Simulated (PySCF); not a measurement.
CH6AsNSi

```yaml
atoms:
  - { symbol: N, position_ang: [1.3805, -1.0415, -0.1005] }
  - { symbol: C, position_ang: [1.1684, 0.1801, -0.3847] }
  - { symbol: Si, position_ang: [-0.5036, 0.9870, 0.0392] }
  - { symbol: As, position_ang: [-2.1022, -0.5942, 0.7500] }
  - { symbol: H, position_ang: [2.3290, -1.3250, -0.3752] }
  - { symbol: H, position_ang: [1.9370, 0.8212, -0.8695] }
  - { symbol: H, position_ang: [-0.2688, 1.9992, 1.1176] }
  - { symbol: H, position_ang: [-1.0007, 1.7258, -1.1643] }
  - { symbol: H, position_ang: [-1.0110, -1.3637, 1.4857] }
  - { symbol: H, position_ang: [-1.8782, -1.4100, -0.5194] }
```

Geometry: PBE0-D3(BJ)/def2-SVP.

Computed with PBE0/def2-SVPD, SCF density, gas phase in PySCF.

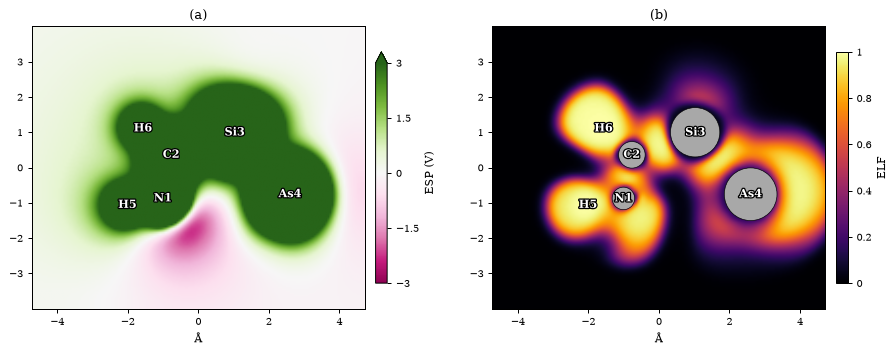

Figure 1. (a) molecular electrostatic potential; (b) electron localisation function on the plane of atoms C2, Si3 and As4. Grey discs cover the atomic cores in the ELF map.

Interpret the plot.

Answer. The plane passes through N, C, Si, As and H nuclei. C–N (1.27 Å): the ELF peaks at about 0.90 between the atoms, as expected for a covalent bond. C–Si (1.90 Å): the ELF peaks at about 1 between the atoms, as expected for a covalent bond. Si–As (2.36 Å): the ELF peaks at about 0.95 between the atoms, as expected for localised, covalent bonding. N–H (1.03 Å): the ELF climbs to about 1 towards the hydrogen, as it does in any bond to H (a covalent bond by its length). C–H (1.11 Å): the ELF climbs to about 1 towards the hydrogen; an ordinary covalent bond to hydrogen. The ELF also peaks beside N1 and As4, away from the bonds: lone-pair regions. In this plane, outside the dense part of the molecule, the potential is most negative (−2.3 V) near N1.

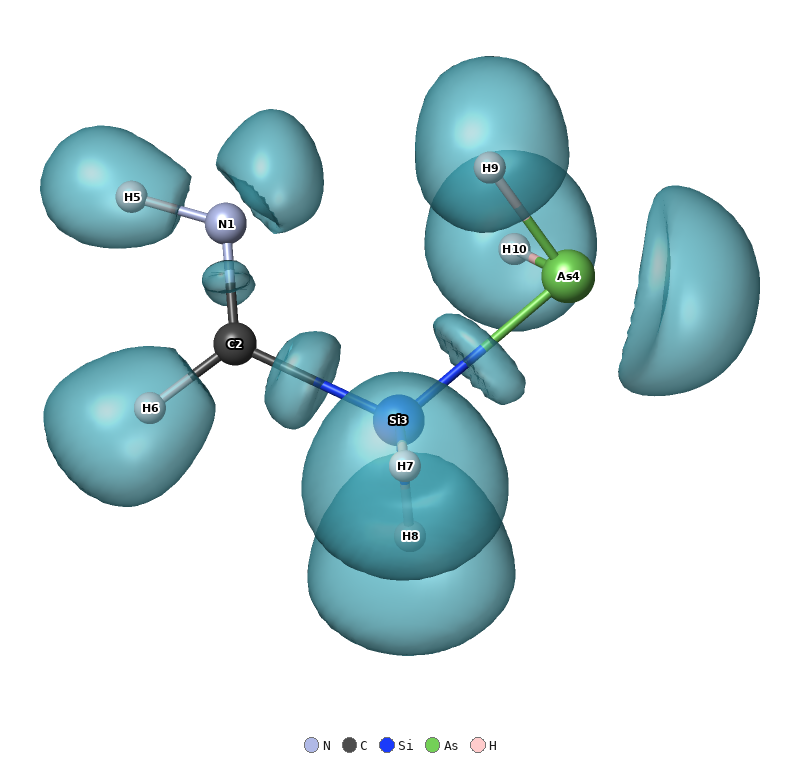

Figure 2. Isosurface of the electron localisation function at 0.85 (cyan), seen at a tilt. Only the valence region is drawn (cores and ρ < 0.01 e/Å³ removed).

Describe the localisation domains.

Answer. The surface consists of one region between bonded As–Si atoms (shared pairs), one region between bonded C–N atoms (shared pairs), one region between bonded C–Si atoms (shared pairs), six regions around hydrogen nuclei, one lobe on As, pointing away from the bonds (lone pairs) and one lobe on N, pointing away from the bonds (lone pairs).

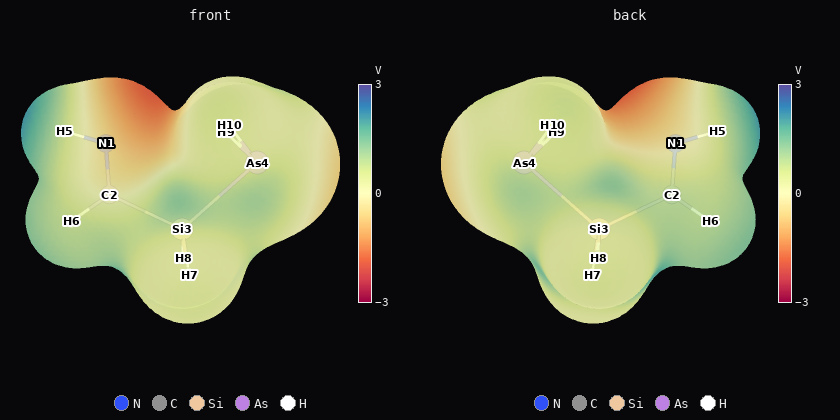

Figure 3. The electrostatic potential painted on the density surface at 0.004 e/bohr³, seen from the front and from behind; red is negative and blue positive.

Which sites attract a positive test charge, and which a negative one?

Answer. A positive charge is drawn to the negative regions and a negative charge to the positive ones. The most negative region (about −1.9 V) lies over N1, the most positive (about +2.0 V) over H5. N1 is a likely acceptor of a hydrogen bond.

What dipole moment does the calculation give?

Answer. Its dipole moment is 2.03 D.

The TDDFT PBE0/def2-SVPD run behind this (10 atoms in its input) took 97 s of wall time on one thread of Arm Neoverse N1, with a peak memory of 0.65 GiB. The host was shared with other jobs, which can slow a run.
